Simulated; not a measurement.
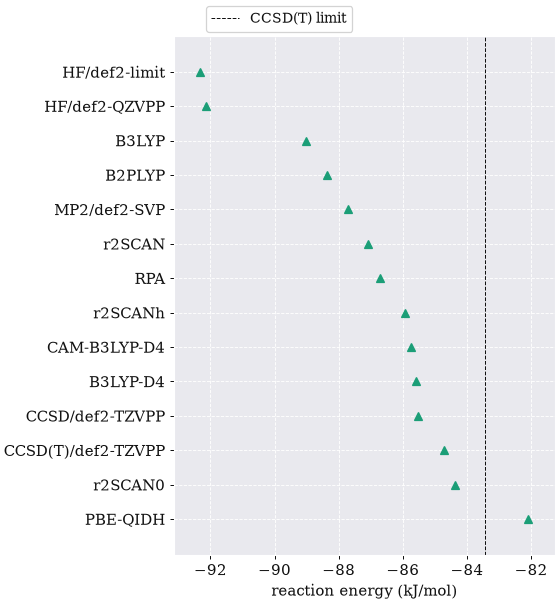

Electronic reaction energy of CH₄AlNO ([NH2][Al]1[CH2][O]1) + HF (F) → CH₂AlFO ([F][Al]1[CH2][O]1) + NH₃ (N) (SMILES in brackets) at several levels (functionals in def2-TZVPP unless a basis is named), isolated molecules at PBE0-D4 triple-zeta geometries, minima by their frequencies, no zero-point or thermal terms. The line is frozen-core CCSD(T) at the basis limit (MP2 extrapolated from triple and quadruple zeta, plus CCSD(T) less MP2 in a smaller set). B2PLYP, RPA and PBE-QIDH hold a correlation term that converges slowly with the basis, so part of the distance to the limit is basis error. No dispersion term is added to B3LYP, B2PLYP, r2SCAN, r2SCANh, r2SCAN0 and PBE-QIDH. The distance of MP2/def2-SVP, CCSD/def2-TZVPP and CCSD(T)/def2-TZVPP to the limit includes basis error.

### Which level comes closest to the line (CCSD(T) limit), and which misses most?

Closest r2SCAN0 (−84.4 kJ/mol), against −83.4 kJ/mol; farthest HF/def2-limit (−92.3 kJ/mol).

### What range do the values span, the line included?

From −92.3 kJ/mol (HF/def2-limit) to −82.1 kJ/mol (PBE-QIDH).
